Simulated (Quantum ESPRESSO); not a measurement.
**Energy of ZrB along an even scaling of the cell**

System: ZrB (Cmmm, 2 atoms in the cell).
Method: Kohn-Sham DFT of a periodic cell, PBE, SSSP 1.3 efficiency PBE, no spin polarisation (Quantum ESPRESSO 7.5).

The 7 runs differ only in the geometry, by an even scaling of the cell at fixed fractional positions. The structure was built on a prototype by a generator; it need not be a known phase.

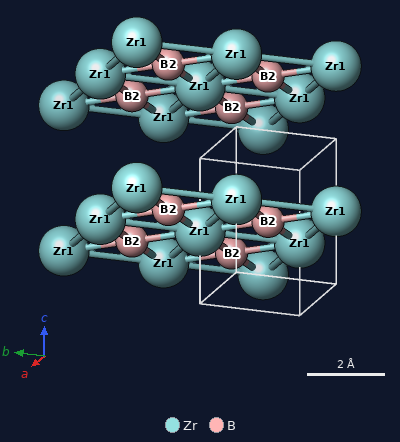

Figure 1. The structure of run 4 (ball-and-stick view of the cell of the calculation, repeated 2 × 2 × 2, seen at an oblique angle; atoms are numbered from 1 in the order of the input). An atom can appear more than once, as a periodic image.

**Input of run 4**
```
&CONTROL
  calculation = 'scf'
  prefix = 'pwscf'
  outdir = './tmp'
  pseudo_dir = './pseudo'
  tstress = .true.
  disk_io = 'nowf'
/
&SYSTEM
  ibrav = 0
  nat = 2
  ntyp = 2
  ecutwfc = 55
  ecutrho = 440
  nbnd = 13
  occupations = 'smearing'
  smearing = 'fd'
  degauss = 0.00367493
/
&ELECTRONS
  conv_thr = 4d-10
  electron_maxstep = 120
  mixing_beta = 0.5
/
ATOMIC_SPECIES
Zr    91.2240 Zr_pbe_v1.uspp.F.UPF
B     10.8100 b_pbe_v1.4.uspp.F.UPF
CELL_PARAMETERS angstrom
   1.9614334600   -1.9857162700    0.0000000000
   1.9614334600    1.9857162700    0.0000000000
   0.0000000000    0.0000000000    4.0139456300
ATOMIC_POSITIONS crystal
Zr     0.0000000000    0.0000000000    0.5000000000
B      0.5000000000    0.5000000000    0.5000000000
K_POINTS automatic
10 10 7 0 0 0
```

Command:
```bash
OMP_NUM_THREADS=1 pw.x -in pw.in > pw.out
```

Lattice vectors (Å) and fractional positions of run 4:
```
   1.961433   -1.985716    0.000000
   1.961433    1.985716    0.000000
   0.000000    0.000000    4.013946
Zr  0.000000  0.000000  0.500000
B   0.500000  0.500000  0.500000
```

Run 2 differs from it as follows:
```diff
-   1.9614334600   -1.9857162700    0.0000000000
-   1.9614334600    1.9857162700    0.0000000000
-   0.0000000000    0.0000000000    4.0139456300
+   1.9349243528   -1.9588789765    0.0000000000
+   1.9349243528    1.9588789765    0.0000000000
+   0.0000000000    0.0000000000    3.9596964714
```

**Results, with one run withheld**

| run | volume per atom (Å³) | free energy per atom, from the lowest run given (meV) | pressure (GPa) |
| --- | --- | --- | --- |
| 1 | 14.696 | 894.77 | 93.81 |
| 2 | 15.008 | ? | ? |
| 3 | 15.321 | 552.59 | 81.51 |
| 4 | 15.634 | 399.00 | 75.82 |
| 5 | 15.946 | 256.17 | 70.49 |
| 6 | 16.259 | 123.39 | 65.51 |
| 7 | 16.572 | 0.00 | 60.88 |

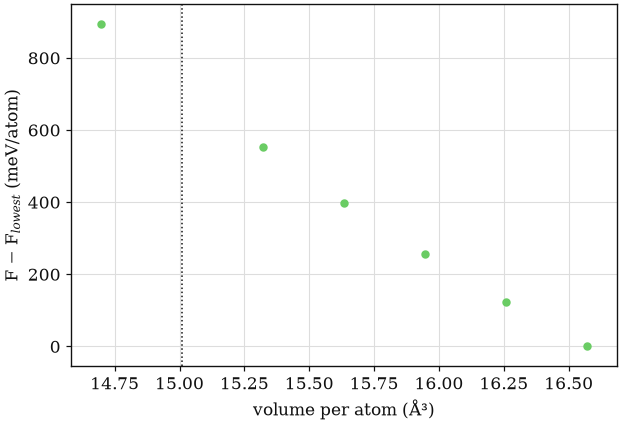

Figure 2. Free energy per atom of the runs given; the dotted line marks run 2.

Fit the runs given and predict run 2.

A cubic polynomial in V^(−2/3) (the Birch–Murnaghan form), fitted to the 6 runs given, misses them by at most 0.15 meV per atom. With x = V^(−2/3) − 0.15937 Å⁻², it reads F = 359.56 + 68742 x + 6.4478e+05 x² − 3.2635e+06 x³ (meV per atom). At run 2 it gives 717.91 meV per atom, and the run itself gives 717.65. The slope of the fit gives a pressure −dF/dV of 87.64 GPa there, and the run prints 87.56 GPa. The two needn't agree exactly: the fit is approximate, and the printed stress is taken on a finite basis. The fit has no minimum inside this range.

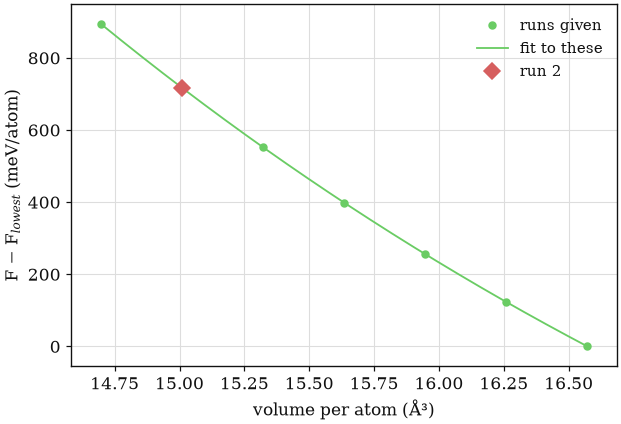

Figure 3. The fit and the withheld run.

**Some lines of the output (run 2)**
```
[...]
     number of k points=   124  Fermi-Dirac smearing, width (Ry)=  0.0037
     total energy              =    -104.94121004 Ry
     total energy              =    -105.10382127 Ry
     total energy              =    -105.10683888 Ry
     total energy              =    -105.10692281 Ry
     total energy              =    -105.10693363 Ry
     total energy              =    -105.10693464 Ry
     total energy              =    -105.10693479 Ry
     total energy              =    -105.10693480 Ry
     the Fermi energy is    12.3310 ev
!    total energy              =    -105.10693480 Ry
     The total energy is F=E-TS. E is the sum of the following terms:
     Computing stress (Cartesian axis) and pressure
          total   stress  (Ry/bohr**3)                   (kbar)     P=      875.63
```

Notes on the run: negative rho.

Time and hardware: 7 timed runs behind this (PBE single point; inputs of 2 atoms) took 27 to 31 s of wall time each (median 28 s), on one thread of Arm Neoverse V1. The hosts were shared, so the times are rough.
